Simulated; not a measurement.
## HBr: geometry relaxation

HBr, SMILES Br, computed with CAM-B3LYP/6-31G*, RKS.

The geometry comes from this level: PBE0-D4/def2-TZVP. Figures and captions count atoms from 1; the log counts them from 0 in places.

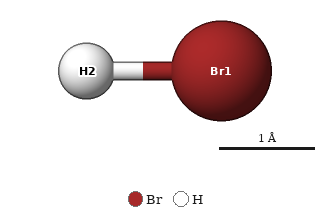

**Figure 1.** The starting structure (ball-and-stick view, seen on its broad side; atoms are numbered from 1 in the order of the input). Bond lengths as drawn: Br–H 1.42 Å.

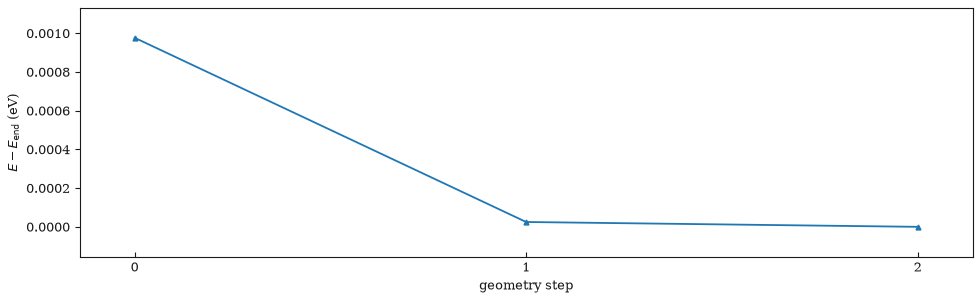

**Figure 2.** Progress of the relaxation, step by step (the first geometry is step 0 here and step 1 in the log). After 2 geometry steps the energy has fallen by 0.001 eV. Largest force component: 0.19 eV/Å at the start, 0.00022 eV/Å at the end. The largest moves after the best rigid fit, 0.004 Å, are those of Br1 and H2. Largest moves by element: Br 0.004 Å, H 0.004 Å. Among the contacts that change: Br1–H2 1.420 → 1.429 Å. (Atoms are counted from 1 in the order of the input.)

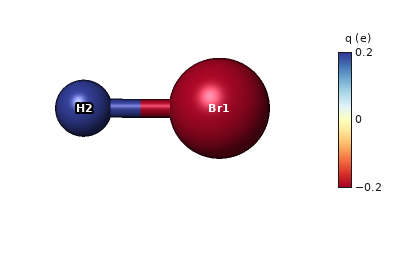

**Figure 3.** Mulliken charges, as the colour of each atom (ball-and-stick view, seen at a tilt; atoms are numbered from 1 in the order of the input). By element: Br −0.19 and H +0.19 e.

These pictures come from the run below.

Input
```yaml
crystal:
  periodic: [false, false, false]
  atoms:
    - {symbol: Br, position_ang: [-0.603220, 0.217960, -0.305050]}
    - {symbol: H, position_ang: [0.603220, -0.217960, 0.305050]}
basis:
  gaussian: {orbitals: 6-31G_st_-spherical.json}
hamiltonian: {xc: {name: CAM-B3LYP}}
accuracy: high
relax: {f_tol: 0.002}
```

Run as:
```bash
dft run input.yaml --threads 1 --pin off --max-ram 3480MiB --events-out events.jsonl --progress --plain --runs-dir runs
```

Log
```
The last accepted step is kept in runs//last_step.txt (removed where the run ends without a failure and the disk answers)
Functional definition: CAM-B3LYP
  name "CAM-B3LYP"
  parameter alpha = 0.19
  parameter beta = 0.46
  parameter omega = 0.33/bohr
  parameter ac = 0.81
  exchange = (1 - alpha - beta)*b88_x + beta*b88_x_sr(omega) + alpha*exact_x + beta*exact_x_lr(omega)
  correlation = (1 - ac)*vwn5_c + ac*lyp_c
538 factors; integrals over basis functions are off by at most 3.1e-9 eV
145 factors; integrals over basis functions are off by at most 7.1e-10 eV
mean field evaluation 1: about -70057.2844 eV, gradient 8.2e0 eV
mean field evaluation 2: about -70057.4655 eV, gradient 4.5e0 eV
mean field evaluation 4: about -70057.5285 eV, gradient 1.9e-1 eV
mean field evaluation 8: about -70057.5470 eV, gradient 3.7e-4 eV
mean field evaluation 16: about -70057.5470 eV, gradient 2.7e-8 eV
mean field -70057.54697836 eV, -2574.5673647438 hartree, gradient 2.7e-8 eV, S^2 0.000000; 0 other end points of the search recorded, 0 dependent functions left out
the calculation of the forces begins
reference -70057.54698996 eV, -2574.5673651702 hartree; 18, 18 occupied and 16, 16 virtual orbitals, 538 factors
relax step   1: F+E_penalty+E_count = -70057.54697836 eV  Δ(F+E_penalty+E_count) = +0.000e0 eV  max|allowed force component| = 1.948e-1 eV/Å  Δτ_max = 0.0000 Å  (25 SCF iters, accepted)
these checks for a lower state are left out or cut short: starts, cluster_reference, orbital_swaps, neighbouring_geometries, increment
538 factors; integrals over basis functions are off by at most 3.1e-9 eV
145 factors; integrals over basis functions are off by at most 7.1e-10 eV
mean field -70057.54793013 eV, -2574.5673997207 hartree, gradient 1.5e-8 eV, S^2 0.000000; 0 other end points of the search recorded, 0 dependent functions left out
the calculation of the forces begins
reference -70057.54794174 eV, -2574.5674001474 hartree; 18, 18 occupied and 16, 16 virtual orbitals, 538 factors
relax step   2: F+E_penalty+E_count = -70057.54793013 eV  Δ(F+E_penalty+E_count) = -9.518e-4 eV  max|allowed force component| = 3.082e-2 eV/Å  Δτ_max = 0.0036 Å  (30 SCF iters, accepted)
these checks for a lower state are left out or cut short: starts, cluster_reference, orbital_swaps, neighbouring_geometries, increment
538 factors; integrals over basis functions are off by at most 3.1e-9 eV
145 factors; integrals over basis functions are off by at most 7.2e-10 eV
mean field evaluation 32: about -70057.5480 eV, gradient 2.4e-7 eV
mean field -70057.54795518 eV, -2574.5674006413 hartree, gradient 1.2e-8 eV, S^2 0.000000; 0 other end points of the search recorded, 0 dependent functions left out
the calculation of the forces begins
reference -70057.54796679 eV, -2574.5674010681 hartree; 18, 18 occupied and 16, 16 virtual orbitals, 538 factors
relax step   3: F+E_penalty+E_count = -70057.54795518 eV  Δ(F+E_penalty+E_count) = -2.505e-5 eV  max|allowed force component| = 2.167e-4 eV/Å  Δτ_max = 0.0007 Å  (28 SCF iters, accepted)
538 factors; integrals over basis functions are off by at most 3.1e-9 eV
145 factors; integrals over basis functions are off by at most 7.2e-10 eV
mean field -70057.54795518 eV, -2574.5674006413 hartree, gradient 1.2e-8 eV, S^2 0.000000; 1 other end points of the search recorded, 0 dependent functions left out
the calculation of the forces begins
reference -70057.54796679 eV, -2574.5674010681 hartree; 18, 18 occupied and 16, 16 virtual orbitals, 538 factors
Total energy: -70057.54796679 eV, -2574.5674010681 hartree
Atom 0 at    -0.606859     0.219275    -0.306890 Å, force    -0.000217     0.000078    -0.000110 eV/Å
Atom 1 at     0.606859    -0.219275     0.306890 Å, force     0.000217    -0.000078     0.000110 eV/Å
Dipole moment:     0.201346    -0.072752     0.101821 e Å
```

Trajectory as extended XYZ (Å, eV, eV/Å), 3 frames, from step=1 to step=3
```
2
Properties=species:S:1:pos:R:3:forces:R:3 step=1 energy=-70057.54698
Br   -0.6032    0.2180   -0.3050   -0.1948   0.0704  -0.0985
H     0.6032   -0.2180    0.3050    0.1948  -0.0704   0.0985
2
Properties=species:S:1:pos:R:3:forces:R:3 step=2 energy=-70057.54793
Br   -0.6063    0.2191   -0.3066   -0.0308   0.0111  -0.0156
H     0.6063   -0.2191    0.3066    0.0308  -0.0111   0.0156
2
Properties=species:S:1:pos:R:3:forces:R:3 step=3 energy=-70057.54796
Br   -0.6069    0.2193   -0.3069   -0.0002   0.0001  -0.0001
H     0.6069   -0.2193    0.3069    0.0002  -0.0001   0.0001
```

Results in brief

- outcome: converged
- total energy: −2574.567401 hartree
- basis functions: 34
- largest force: 0.000 eV/Å
- SCF solution under orbital rotations: stable
- dipole moment: 1.14 D
- hardware: 1 thread of Arm Neoverse V1, 24 GiB of memory available, shared host
- wall time: 7.2 s
- peak memory: 0.099 GiB
